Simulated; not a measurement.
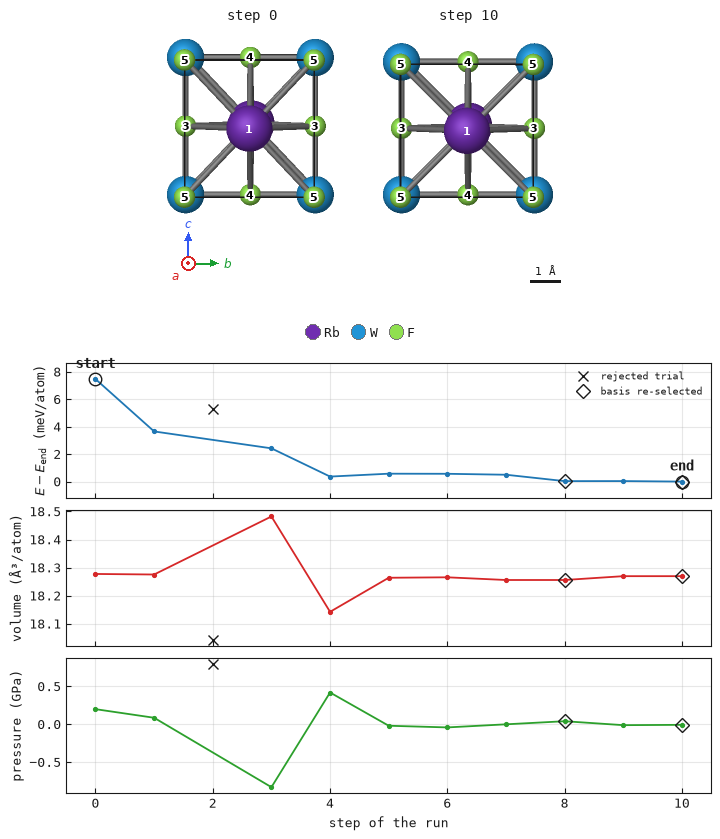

First and last geometry of a relaxation of crystalline RbWF3 (built on the cubic perovskite type), with the history of the run. Style: ball-and-stick. Shown: the cell of the calculation, from a free direction.

Case: the structure that the rattled cubic perovskite type (Pm-3m, No. 221) fell into.

Level of theory: DFT PBE, scalar-relativistic, plane waves, PAW.

Input
```yaml
crystal:
  lattice:
    - [4.3690105543, 0.0, 0.0]
    - [0.0, 4.4448253979, 0.0]
    - [0.0, 0.0, 4.705948415]
  atoms:
    - { symbol: Rb, position: [0.0, 0.5, 0.5] }
    - { symbol: W, position: [0.5, 0.0, 0.0], spin: 2.13 }
    - { symbol: F, position: [0.5, 0.0, 0.5] }
    - { symbol: F, position: [0.5, 0.5, 0.0] }
    - { symbol: F, position: [0.0, 0.0, 0.0] }
basis:
  ecutwfc: 420
kpoints:
  mp_grid: { grid: [8, 8, 8] }
hamiltonian:
  xc: pbe
scf:
  occupations: { method: gaussian, width: 0.1 }
output:
  forces: true
  stress: true
  eigenvalues: true
  populations: true
magnetization:
  spin_polarized: true
relax:
  adjacent_minimum: "off"
  f_tol: 0.01
  max_steps: 80
  cell: { stress_tol: 0.05 }
```

Command:
```bash
dft run input.yaml --threads 1 --pin off --max-ram 2560MiB --backend cpu --events-out ev --progress --plain --runs-dir out
```

Did the run converge, and what did it change?

It converged. The atoms keep their places relative to the cell (all moves are under 0.005 Å). The drawn cell changes at constant volume: a 4.369 → 4.402 Å (+0.7 %), b 4.445 → 4.555 Å (+2.5 %), c 4.706 → 4.556 Å (−3.2 %). Near-neighbour distances that change, for instance: W2–F3 2.353 → 2.278 Å, W2–F4 2.222 → 2.278 Å, Rb1–F3 3.116 → 3.167 Å, Rb1–F4 3.211 → 3.167 Å. Bond angles that change, for instance: Rb1–F5–Rb1 93.3° → 90.0°, Rb1–F5–Rb1 86.7° → 90.0°, Rb1–F4–Rb1 94.3° → 92.0°. The space group (tolerance 0.01 Å) goes from Pmmm (No. 47) to P4/mmm (No. 123). The energy falls by 7.5 meV per atom in 7 accepted moves (10 points after the start). All forces vanish by symmetry, so only the cell relaxes. Pressure: 0.20 GPa at the start and −0.01 GPa at the end. The line search rejected the trial step at point 2 of the run, counted from 0. At 2 points the geometry stayed and the basis and grid were re-selected for the new cell (energy shift of 0.5 meV per atom at most each time).

| step | E − E(0), meV/atom | pressure, GPa | volume, Å³/atom | note |
| --- | --- | --- | --- | --- |
| 0 | 0.00 | 0.20 | 18.277 |  |
| 1 | -3.82 | 0.09 | 18.275 |  |
| 2 | -2.15 | 0.79 | 18.044 | rejected |
| 3 | -5.05 | -0.83 | 18.482 |  |
| 4 | -7.11 | 0.42 | 18.143 |  |
| 5 | -6.90 | -0.02 | 18.264 |  |
| 6 | -6.90 | -0.04 | 18.266 |  |
| 7 | -6.97 | 0.00 | 18.256 |  |
| 8 | -7.44 | 0.04 | 18.256 | same geometry, new basis |
| 9 | -7.43 | -0.01 | 18.270 |  |
| 10 | -7.47 | -0.01 | 18.270 | same geometry, new basis |

Time and hardware: the PBE cell relaxation behind this (5 atoms in its input) needed 8.8 min (wall time) on one thread of Arm Neoverse V1, with a peak memory of 0.71 GiB. The host was shared, so the time is rough. The program was a development build.
